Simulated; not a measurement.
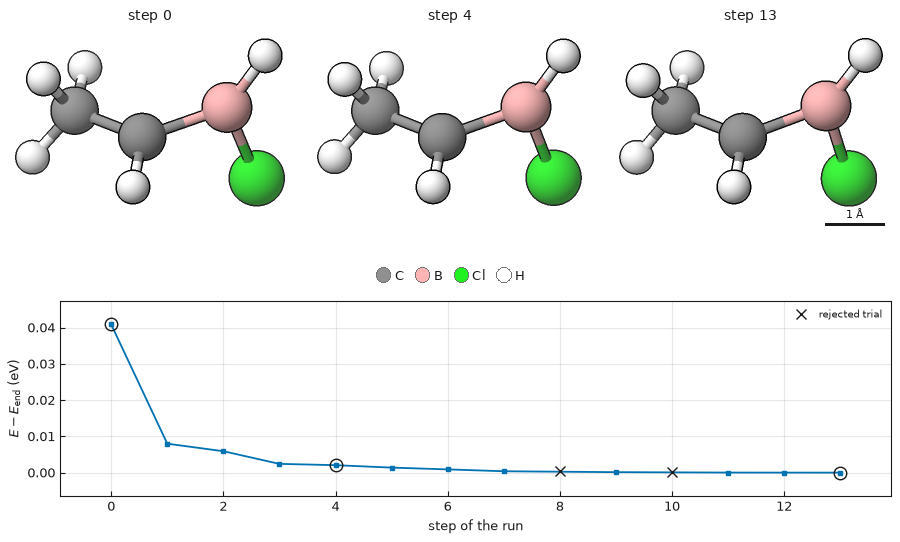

Frames of a relaxation of C$_{2}$H$_{5}$BCl (charge +1), marked on the history of the run. A ball-and-stick model, seen face on.



Computed with RKS PBE0-D4/def2-TZVP.

Input file:
```yaml
crystal:
  periodic: [false, false, false]
  atoms:
    - {symbol: C, position_ang: [-0.216631, 0.273167, 0.354689]}
    - {symbol: C, position_ang: [-1.241254, -0.080325, -0.600700]}
    - {symbol: B, position_ang: [1.123848, -0.448413, 0.620136]}
    - {symbol: Cl, position_ang: [0.525939, -1.432301, 1.939946]}
    - {symbol: H, position_ang: [-1.083997, 0.767937, -1.341849]}
    - {symbol: H, position_ang: [-0.441292, 1.136345, 1.022333]}
    - {symbol: H, position_ang: [-2.282052, 0.090366, -0.252163]}
    - {symbol: H, position_ang: [-1.100048, -1.026393, -1.155012]}
    - {symbol: H, position_ang: [2.236808, -0.422602, 0.163920]}
basis:
  gaussian: {orbitals: def2-TZVP}
total_charge: 1
hamiltonian: {xc: pbe0, dispersion: d4}
relax: {f_tol: 0.005, max_steps: 200}
```

Launched with:
```bash
dft run in.yaml --threads 2 --pin off --events-out ev --progress --plain --max-ram 4352MiB
```

### Describe the path.

The atom that moves furthest after the best rigid fit is Cl4 (0.13 Å). By element the largest moves are Cl 0.13 Å, H 0.08 Å, B 0.04 Å, C 0.02 Å. Some distances before and after: B3–H9 1.203 → 1.179 Å, C2–H5 1.137 → 1.117 Å, C1–H6 1.114 → 1.094 Å, C1–B3 1.545 → 1.529 Å. Bond angles that change, for instance: C1–B3–Cl4 95.5° → 90.6°, C1–B3–H9 136.7° → 140.0°. After 11 accepted moves (13 points after the start) the energy has fallen by 0.041 eV. The largest force component goes from 0.55 to 0.0047 eV/Å. The line search rejected the trial steps at points 8, 10 of the run, counted from 0. From step 0 to 4: Cl4 moves most (0.06 Å), energy −0.039 eV. From step 4 to 13: Cl4 moves most (0.08 Å), energy −0.002 eV.

| step | E − E(0), eV | largest force component, eV/Å | note |
| --- | --- | --- | --- |
| 0 | 0.0000 | 0.5513 |  |
| 1 | -0.0329 | 0.2235 |  |
| 2 | -0.0349 | 0.2300 |  |
| 3 | -0.0384 | 0.0655 |  |
| 4 | -0.0388 | 0.0665 |  |
| 5 | -0.0395 | 0.0869 |  |
| 6 | -0.0400 | 0.0883 |  |
| 7 | -0.0405 | 0.0403 |  |
| 8 | -0.0405 | 0.0444 | rejected |
| 9 | -0.0407 | 0.0083 |  |
| 10 | -0.0406 | 0.0483 | rejected |
| 11 | -0.0408 | 0.0179 |  |
| 12 | -0.0408 | 0.0089 |  |
| 13 | -0.0408 | 0.0047 |  |

Cost: the PBE0-D4/def2-TZVP run behind this (9 atoms in its input) took 37 s on 2 threads of AMD EPYC 7B13. The host was shared, so the time is rough. The program was a development build.
